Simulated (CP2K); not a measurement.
# CH2ClNSn (SMILES N#[C][SnH2][Cl]): a chain of runs

Wanted: a structure relaxation (singlet CH2ClNSn, PM6), then energy and forces (doublet CH2ClNSn+, PM6), then a geometry optimisation (doublet CH2ClNSn+, PM6) of CH2ClNSn. 

Program for the calculation: CP2K 2026.2.

### 1 The structure to begin with

CH2ClNSn: 6 atoms, total charge 0, spin state singlet. SMILES: `N#[C][SnH2][Cl]`. Geometry: relaxed at PBE0-D4/def2-TZVP. The run starts from this shape.

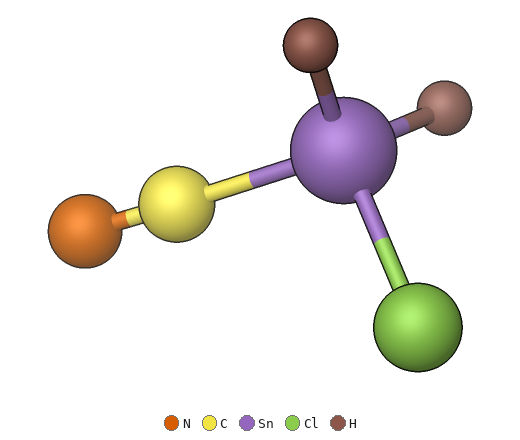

The structure, seen from a chosen angle (nitrogen orange, carbon yellow, tin purple, chlorine green, hydrogen brown).

### 2 A structure relaxation at PM6 (run 1)

Contents of molecule.inp:

```
&GLOBAL
   PROJECT molecule
   RUN_TYPE GEO_OPT
   PRINT_LEVEL LOW
&END

&FORCE_EVAL
   METHOD QS
   &DFT
      # Quickstep
      &QS
         METHOD PM6
         EPS_DEFAULT 1.0E-10
         &SE
            &COULOMB
               CUTOFF [angstrom] 50
               RC_RANGE [angstrom] 0
            &END
            &EXCHANGE
               CUTOFF [angstrom] 50
               RC_RANGE [angstrom] 0
            &END
         &END
      &END
      # no periodic images
      &POISSON
         PERIODIC NONE
         POISSON_SOLVER ANALYTIC
      &END
      # SCF settings
      &SCF
         SCF_GUESS ATOMIC
         EPS_SCF 1.0E-07
         MAX_SCF 100
         ADDED_MOS 2
         &DIAGONALIZATION
            ALGORITHM STANDARD
         &END
         &MIXING
            METHOD DIRECT_P_MIXING
            ALPHA 0.4
         &END
      &END
      # extra output
      &PRINT
         &MOMENTS
            PERIODIC F
            REFERENCE COM
            MAX_MOMENT 1
         &END
         &MULLIKEN OFF
         &END
         &HIRSHFELD OFF
         &END
      &END
   &END
   &SUBSYS
      &CELL
         ABC 19.7 19 18.5
         PERIODIC NONE
      &END
      &COORD
         UNIT bohr
         N      3.4113336    -3.0634350     2.0361799
         C      1.9740079    -1.6742973     1.1740868
         Sn    -0.6003660     0.9354144    -0.3756776
         Cl    -3.6547303    -1.4964741    -2.3345677
         H      0.9219974     2.6384356    -2.6117905
         H     -1.9728741     2.5392250     2.0246526
      &END
      &TOPOLOGY
         &CENTER_COORDINATES
         &END
      &END
   &END
&END

&MOTION
   &GEO_OPT
      OPTIMIZER BFGS
      MAX_ITER 100
      MAX_FORCE 4.5E-04
      RMS_FORCE 3.0E-04
   &END
   # extra output
   &PRINT
      &TRAJECTORY
         &EACH
            GEO_OPT 1
         &END
      &END
      &FORCES ON
         &EACH
            GEO_OPT 1
         &END
      &END
      &RESTART OFF
      &END
      &RESTART_HISTORY OFF
      &END
   &END
&END
```

Command:

```sh
OMP_NUM_THREADS=1 cp2k.psmp -i molecule.inp -o molecule.out
```

The program printed:

```text
CP2K| version string:                                       CP2K version 2026.2
[...]
 GLOBAL| Method name                                                        CP2K
[...]
 GLOBAL| Run type                                                        GEO_OPT
[...]
                             - Atoms:                                          6
[...]
                             - Spherical basis functions:                     23
[...]
 Number of electrons:                                                         22
[...]
     1 P_Mix/Diag. 0.40E+00    0.0     0.71053427       -20.0558744505 -2.01E+01
[...]
  *** SCF run converged in    17 steps ***
[...]
 ENERGY| Total FORCE_EVAL ( QS ) energy [hartree]            -24.137890545550736
[...]
 OPT| Step number                                                              0
[...]
 OPT| Total energy [hartree]                                      -24.1378905456
[...]
 OPT| Step number                                                              8
[...]
 OPT| Total energy [hartree]                                      -24.1390152093
[...]
 OPT| Step number                                                              9
[...]
 OPT| Total energy [hartree]                                      -24.1390157933
[...]
 ***                    GEOMETRY OPTIMIZATION COMPLETED                      ***
[...]
     9 DIIS/Diag.  0.57E-07    0.0     0.00000005       -24.1390157933 -6.39E-14
  *** SCF run converged in     9 steps ***
  Core-core repulsion energy [eV]:                            929.17830098223897
  Core Hamiltonian energy [eV]:                             -1038.83302724312944
  Two-electron integral energy [eV]:                        -1094.40259682089709
  Electronic energy [eV]:                                   -1586.03432565357798
  Total energy [eV]:                                         -656.85602467133901
  Atomic reference energy [eV]:                               658.11309069762012
  Heat of formation [kcal/mol]:                                28.98863352367507
[...]
 SE_DIPOLE| Moment [Debye]          0.02934514      -5.25572788      -0.09667830
 SE_DIPOLE| Derivative [a.u.]       0.00000000       0.00000000       0.00000000
 ENERGY| Total FORCE_EVAL ( QS ) energy [hartree]            -24.139015793313888
[...]
```

It took 1.2 s on 1 thread of Intel Xeon Platinum 8488C (Sapphire Rapids), shared host; peak memory 0.19 GiB.

The path in brief:

| step | energy from the first frame kept (eV) | largest force (eV/Å) |
| --- | --- | --- |
| 1 | 0.0000 | 0.2533 |
| 2 | -0.0053 | 0.1519 |
| 3 | -0.0088 | 0.1220 |
| 4 | -0.0095 | 0.0380 |
| 5 | -0.0096 | 0.0168 |
| 6 | -0.0098 | 0.0258 |
| 7 | -0.0100 | 0.0410 |
| 8 | -0.0100 | 0.0247 |
| 9 | -0.0101 | 0.0111 |
| 10 | -0.0101 | 0.0111 |

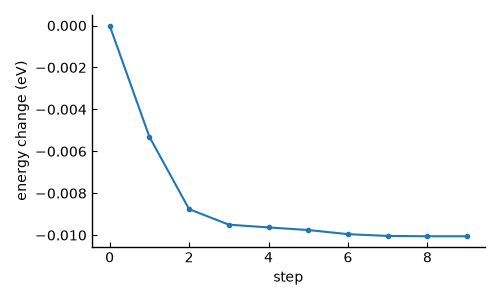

Energy along the run.

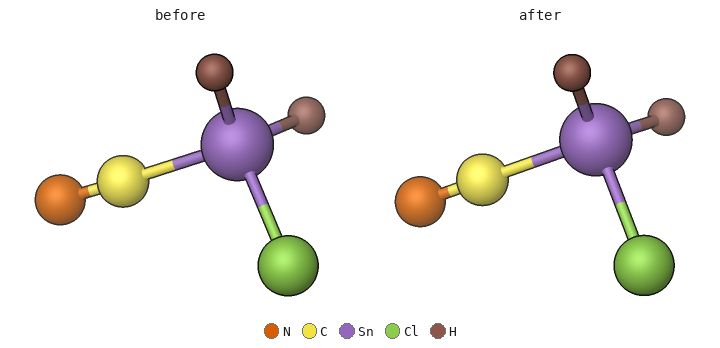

Before and after, at one scale.

After the run. Bond lengths: N1–C2 1.151 Å, C2–Sn3 2.099 Å, Sn3–Cl4 2.355 Å, Sn3–H5 1.686 Å, Sn3–H6 1.685 Å. Angles: N1–C2–Sn3 179.9°, C2–Sn3–Cl4 101.8°, C2–Sn3–H5 108.6°, C2–Sn3–H6 108.6°, Cl4–Sn3–H5 106.1°, Cl4–Sn3–H6 106.1°, H5–Sn3–H6 123.5°.

### 3 The doublet cation: energy and gradient at PM6 (run 2)

Contents of calc.inp:

```
&GLOBAL
 PROJECT_NAME calc
 RUN_TYPE ENERGY_FORCE
 PRINT_LEVEL MEDIUM
&END GLOBAL

&FORCE_EVAL
 METHOD Quickstep
 &DFT
  CHARGE 1
  MULTIPLICITY 2
  UKS T
  &QS
   METHOD PM6
   EPS_DEFAULT 1.0E-10
   &SE
    &COULOMB
     CUTOFF [angstrom] 50
     RC_RANGE [angstrom] 0
    &END COULOMB
    &EXCHANGE
     CUTOFF [angstrom] 50
     RC_RANGE [angstrom] 0
    &END EXCHANGE
   &END SE
  &END QS
  &POISSON
   PERIODIC NONE
   POISSON_SOLVER ANALYTIC
  &END POISSON
  &SCF
   SCF_GUESS ATOMIC
   EPS_SCF 1.0E-07
   MAX_SCF 100
   ADDED_MOS 8
   &DIAGONALIZATION
    ALGORITHM STANDARD
   &END DIAGONALIZATION
   &MIXING
    METHOD DIRECT_P_MIXING
    ALPHA 0.4
   &END MIXING
  &END SCF
  &PRINT
   &MOMENTS
    PERIODIC F
    REFERENCE COM
    MAX_MOMENT 1
   &END MOMENTS
   &MO ON
    ENERGIES T
    OCCUPATION_NUMBERS T
    NDIGITS 6
    &EACH
     QS_SCF 0
    &END EACH
    ADD_LAST NUMERIC
   &END MO
   &HIRSHFELD OFF
   &END HIRSHFELD
  &END PRINT
 &END DFT
 &SUBSYS
  &CELL
   ABC 19.7 19 18.5
   PERIODIC NONE
  &END CELL
  &COORD
   UNIT bohr
   N     22.0743047    15.0611040    19.7607943
   C     20.6999806    16.5298502    18.9350860
   Sn    18.1947178    19.2135031    17.4312136
   Cl    15.1494525    16.6243894    15.4749181
   H     19.6716653    20.7718469    15.0781928
   H     16.7022499    20.6675586    19.8393086
  &END COORD
  &TOPOLOGY
   &CENTER_COORDINATES
   &END CENTER_COORDINATES
  &END TOPOLOGY
 &END SUBSYS
 &PRINT
  &FORCES ON
  &END FORCES
 &END PRINT
&END FORCE_EVAL
```

Command:

```sh
OMP_NUM_THREADS=1 cp2k.psmp calc.inp > calc.out
```

The program printed:

```text
CP2K| version string:                                       CP2K version 2026.2
[...]
 GLOBAL| Method name                                                        CP2K
[...]
 GLOBAL| Run type                                                   ENERGY_FORCE
[...]
                             - Atoms:                                          6
[...]
                             - Spherical basis functions:                     23
[...]
 Number of electrons:                                                         11
[...]
     1 P_Mix/Diag. 0.40E+00    0.0     0.42178361       -20.3761990438 -2.04E+01
[...]
    35 DIIS/Diag.  0.74E-07    0.0     0.00000010       -23.7399405275 -2.66E-13
  *** SCF run converged in    35 steps ***
  Core-core repulsion energy [eV]:                            929.17837472115878
  Core Hamiltonian energy [eV]:                              -990.22872892831333
  Two-electron integral energy [eV]:                        -1169.89256043761588
  Electronic energy [eV]:                                   -1575.17500914712127
  Total energy [eV]:                                         -645.99663442596250
  Atomic reference energy [eV]:                               658.11309069762012
  Heat of formation [kcal/mol]:                               279.41214154344573
[...]
 SE_DIPOLE| Moment [Debye]          4.73103834      -2.29543843       2.90195508
 SE_DIPOLE| Derivative [a.u.]       0.00000000       0.00000000       0.00000000
 ENERGY| Total FORCE_EVAL ( QS ) energy [hartree]            -23.739940527512751
 FORCES| Atomic forces [hartree/bohr]
 FORCES|   Atom     x               y               z               |f|
 FORCES|      1 -2.08245074E-03  4.17472862E-03 -1.22025074E-03   4.82223724E-03
 FORCES|      2 -7.58718739E-03 -1.49098810E-03 -4.74800306E-03   9.07369776E-03
 FORCES|      3  3.66788738E-02  1.18557540E-02  2.29301259E-02   4.48518601E-02
 FORCES|      4 -1.80809866E-02 -1.64431307E-02 -1.16413652E-02   2.70706484E-02
 FORCES|      5 -1.56572783E-03  1.00466657E-03 -7.30705672E-03   7.54015494E-03
 FORCES|      6 -7.36252127E-03  8.98969574E-04  1.98654987E-03   7.67862267E-03
 FORCES| Sum    -1.38777878E-17 -2.77555756E-16 -5.55111512E-17
 FORCES| Total atomic force                                       2.83392446E-16
[...]
```

Wall time 0.99 s (1 thread of Intel Xeon Platinum 8488C (Sapphire Rapids), shared host); peak memory 0.19 GiB.

### 4 The doublet cation: a geometry optimisation at PM6 (run 3)

Contents of molecule.inp:

```
&FORCE_EVAL
   METHOD QUICKSTEP
   &DFT
      CHARGE 1
      MULTIPLICITY 2
      SPIN_POLARIZED T
      &QS
         METHOD PM6
         EPS_DEFAULT 1.0E-10
         &SE
            &COULOMB
               CUTOFF [angstrom] 50
               RC_RANGE [angstrom] 0
            &END COULOMB
            &EXCHANGE
               CUTOFF [angstrom] 50
               RC_RANGE [angstrom] 0
            &END EXCHANGE
         &END SE
      &END QS
      &POISSON
         PERIODIC NONE
         POISSON_SOLVER ANALYTIC
      &END POISSON
      &SCF
         SCF_GUESS ATOMIC
         EPS_SCF 1.0E-07
         MAX_SCF 100
         ADDED_MOS 8
         &DIAGONALIZATION
            ALGORITHM STANDARD
         &END DIAGONALIZATION
         &MIXING
            METHOD DIRECT_P_MIXING
            ALPHA 0.4
         &END MIXING
      &END SCF
      ! extra output
      &PRINT
         &MOMENTS
            PERIODIC F
            REFERENCE COM
            MAX_MOMENT 1
         &END MOMENTS
         &MULLIKEN OFF
         &END MULLIKEN
         &HIRSHFELD OFF
         &END HIRSHFELD
      &END PRINT
   &END DFT
   &SUBSYS
      &CELL
         ABC 19.7 19 18.5
         PERIODIC NONE
      &END CELL
      &COORD
         UNIT bohr
         N     22.0743047    15.0611040    19.7607943
         C     20.6999806    16.5298502    18.9350860
         Sn    18.1947178    19.2135031    17.4312136
         Cl    15.1494525    16.6243894    15.4749181
         H     19.6716653    20.7718469    15.0781928
         H     16.7022499    20.6675586    19.8393086
      &END COORD
      &TOPOLOGY
         &CENTER_COORDINATES
         &END CENTER_COORDINATES
      &END TOPOLOGY
   &END SUBSYS
&END FORCE_EVAL
&MOTION
   &GEO_OPT
      OPTIMIZER BFGS
      MAX_ITER 100
      MAX_FORCE 4.5E-04
      RMS_FORCE 3.0E-04
   &END GEO_OPT
   ! extra output
   &PRINT
      &TRAJECTORY
         &EACH
            GEO_OPT 1
         &END EACH
      &END TRAJECTORY
      &FORCES ON
         &EACH
            GEO_OPT 1
         &END EACH
      &END FORCES
      &RESTART OFF
      &END RESTART
      &RESTART_HISTORY OFF
      &END RESTART_HISTORY
   &END PRINT
&END MOTION
&GLOBAL
   PROJECT_NAME molecule
   RUN_TYPE GEO_OPT
   PRINT_LEVEL LOW
&END GLOBAL
```

Command:

```sh
OMP_NUM_THREADS=1 cp2k.psmp -i molecule.inp -o molecule.out
```

The program printed:

```text
CP2K| version string:                                       CP2K version 2026.2
 CP2K| Input file name                                              molecule.inp

[... 125 lines left out ...]
  *** SCF run converged in    35 steps ***
[... 9 lines left out ...]
  Heat of formation [kcal/mol]:                               279.41214154344573
[... 2 lines left out ...]
 SE_DIPOLE| Moment [a.u.]           1.86133387      -0.90309505       1.14171708
[... 1 line left out ...]
 SE_DIPOLE| Derivative [a.u.]       0.00000000       0.00000000       0.00000000
[... 34 lines left out ...]
  Step     Update method      Time    Convergence         Total energy    Change
[... 109 lines left out ...]
  Total energy [eV]:                                         -646.22689025505827

  Atomic reference energy [eV]:                               658.11309069762012
  Heat of formation [kcal/mol]:                               274.10231556231173

 *******************************************************************************
 *   ___                                                                       *
 *  /   \                                                                      *
 * [ABORT]                                                                     *
 *  \___/     SCF run NOT converged. To continue the calculation regardless,   *
 *    |             please set the keyword IGNORE_CONVERGENCE_FAILURE.         *
 *  O/|                                                                        *
 * /| |                                                                        *
 * / \                                                            qs_scf.F:702 *
 *******************************************************************************

 ===== Routine Calling Stack =====

            7 scf_env_do_scf
            6 qs_energies
            5 qs_forces
            4 cp_eval_at
            3 geoopt_bfgs
            2 cp_geo_opt
            1 CP2K
```

Run time: 1.3 s. Hardware: 1 thread of Intel Xeon Platinum 8488C (Sapphire Rapids), shared host; peak memory 0.18 GiB.

The iterations ended before the threshold was met.

### 5 What came out

| quantity | value |
| --- | --- |
| run 1, PM6: total energy at the end | -24.13902 Eh |
| run 1, PM6: dipole moment | 5.26 D |
| run 1, PM6: heat of formation | 29.0 kcal/mol |
| doublet cation, run 2: total energy | -23.73994 Eh |
| doublet cation, run 2: HOMO energy (highest over α and β) | -15.73 eV |
| doublet cation, run 2: LUMO energy (lowest over α and β) | -10.57 eV |
| doublet cation, run 2: heat of formation at this unrelaxed shape | 279.4 kcal/mol |
| doublet cation, run 2: largest force on an atom | 2.306 eV/Å |
| doublet cation, run 3 | no result (not converged) |

The optimisation (run 1, PM6) took 9 steps. Mulliken charges (doublet cation, run 2) run from -0.33 on C2 to +0.89 on Sn3. 1 of the 3 runs gave no usable result.
